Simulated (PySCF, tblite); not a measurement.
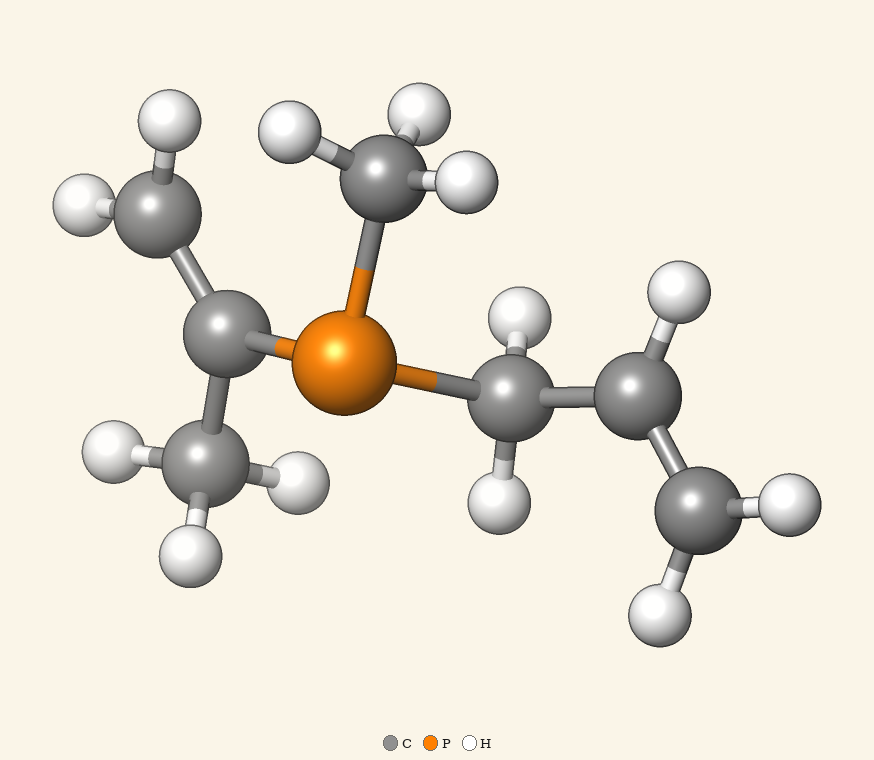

The picture shows a molecular structure as a ball-and-stick model. Every bond is drawn as one stick, whatever its order.

The geometry was computed by an optimisation with GFN2-xTB. A GFN2-xTB frequency run at this geometry shows a minimum.

Identify the structure.

Formula C7H13P. As SMILES it reads `C=CCP(C)C(=C)C`. It has no ring. Among its groups: alkene. The point group is C1. Coordination: 4 C trigonal planar; 3 C tetrahedral; 1 P trigonal pyramidal.

More results for the same structure follow; atom numbers are the same in all pictures, views and colours differ.

### Shape

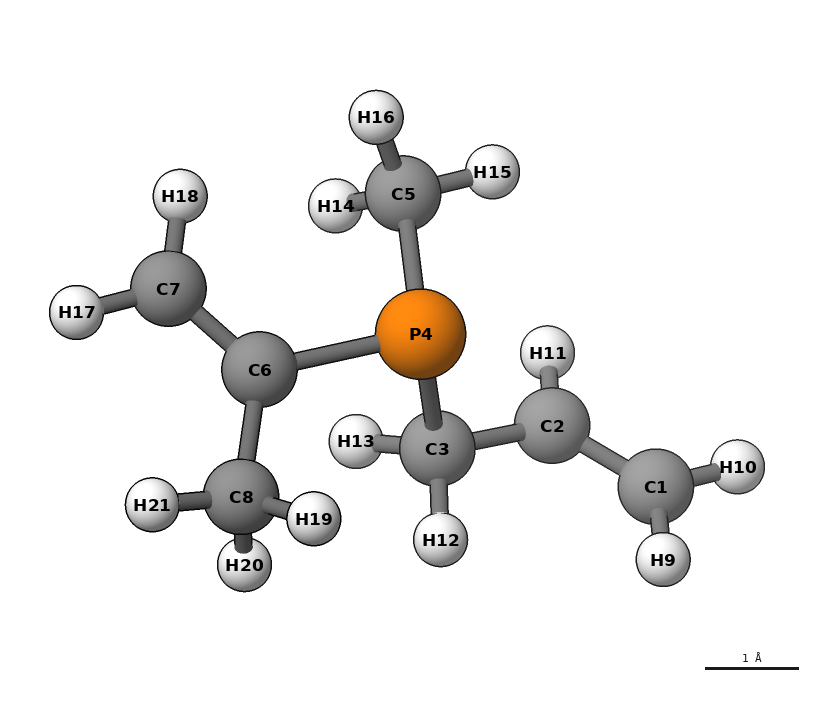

Numbered structure. A GFN2-xTB frequency run at this geometry shows a minimum.

What are the angles C1–C2–C3, C2–C3–H12, C2–C3–H13, C3–C2–H11, P4–C3–H12, P4–C6–C7, C5–P4–C6, C6–C7–H17, C6–C8–H19, C6–C8–H20, C6–C8–H21, C7–C6–C8?

```tsv
angle	degrees
C1–C2–C3	124.1
C2–C3–H12	110.0
C2–C3–H13	111.1
C3–C2–H11	115.9
P4–C3–H12	106.8
P4–C6–C7	124.1
C5–P4–C6	101.4
C6–C7–H17	121.1
C6–C8–H19	110.0
C6–C8–H20	110.5
C6–C8–H21	111.0
C7–C6–C8	122.0
```

### Electronic properties

A GFN2-xTB frequency run at this geometry shows a minimum. Method: PBE0/pcSseg-1, gas phase (PySCF 2.14.0).

> What is the HOMO–LUMO gap?

6.28 eV.

> Estimate the HOMO energy (Kohn–Sham orbital).

−6.41 eV.

> Estimate the dipole moment.

1.07 D.

### Charges

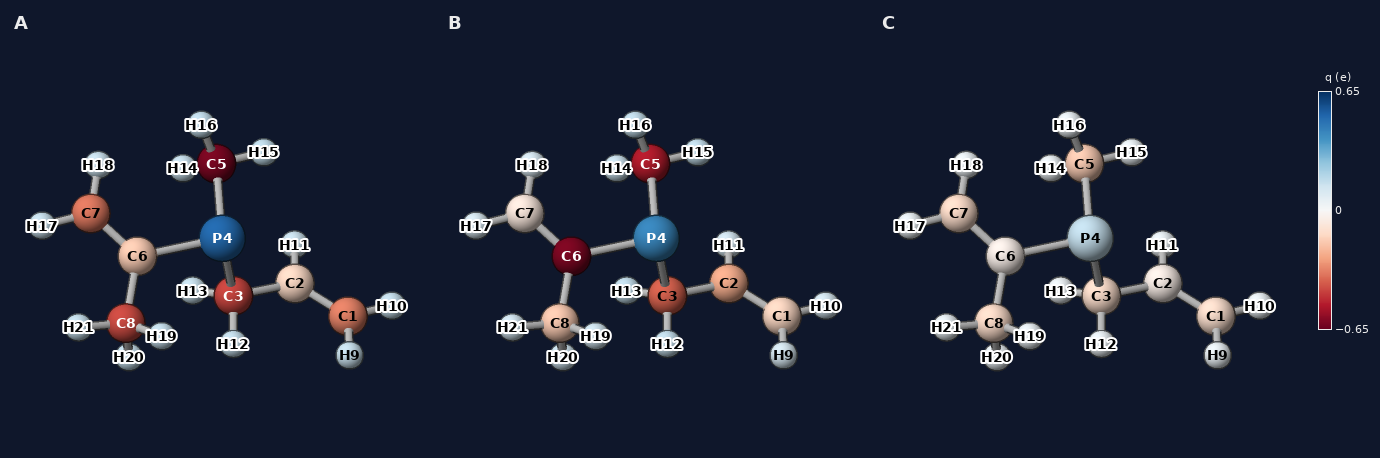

Atomic charges of one calculation by 3 schemes, on one colour scale. A GFN2-xTB frequency run at this geometry shows a minimum. Level of theory: PBE0/pcSseg-1 (PySCF 2.14.0).

> The schemes are Hirshfeld, IAO, Mulliken. Which panel shows which?

A IAO, B Mulliken, C Hirshfeld.

List the charges (e), one line for each set of equivalent atoms.

```csv
atom,IAO,Mulliken,Hirshfeld
C1,−0.32,−0.14,−0.11
C2,−0.13,−0.24,−0.04
C3,−0.43,−0.38,−0.11
P4,0.51,0.42,0.15
C5,−0.61,−0.51,−0.17
C6,−0.16,−0.61,−0.04
C7,−0.34,−0.07,−0.12
C8,−0.42,−0.17,−0.12
H9,0.14,0.11,0.04
H10,0.15,0.12,0.05
H11,0.14,0.11,0.04
H12,0.15,0.15,0.04
H13,0.14,0.16,0.04
H14,0.14,0.14,0.04
H15,0.16,0.16,0.04
H16,0.16,0.15,0.04
H17,0.14,0.10,0.04
H18,0.14,0.10,0.04
H19,0.15,0.13,0.04
H20,0.15,0.14,0.04
H21,0.15,0.12,0.05
```

### Bond orders

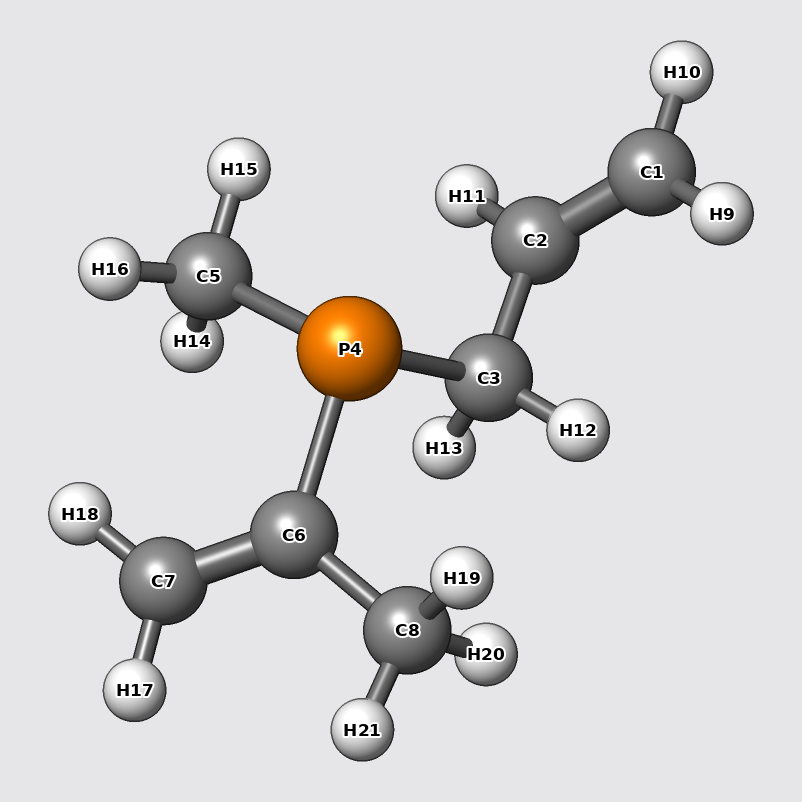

The thickness of each stick grows with its Mayer bond order. A GFN2-xTB frequency run at this geometry shows a minimum. Level of theory: PBE0/pcSseg-1 (PySCF 2.14.0).

List the Mayer bond orders of C1–C2, C2–C3, C3–P4, P4–C5, P4–C6, C6–C7, C6–C8 (bonds between heavy atoms, one of each equivalent set).

| bond | Mayer order | length (Å) |
| --- | --- | --- |
| C1–C2 | 1.97 | 1.321 |
| C2–C3 | 1.05 | 1.487 |
| C3–P4 | 0.92 | 1.885 |
| P4–C5 | 1.00 | 1.850 |
| P4–C6 | 0.91 | 1.838 |
| C6–C7 | 1.95 | 1.326 |
| C6–C8 | 1.04 | 1.500 |

Mulliken values depend strongly on the basis set and can even reverse the polarity of a bond. The geometry is semi-empirical. Around P such bond lengths and angles can be off by a tenth of an ångström or more and by several degrees, and values that hang on the shape move with them.

Wall time with 21 atoms in the input: PBE0/pcSseg-1 NMR shielding in PySCF, 29 s, on one thread of Arm Neoverse V2. The hosts were shared with other jobs, which can slow a run.
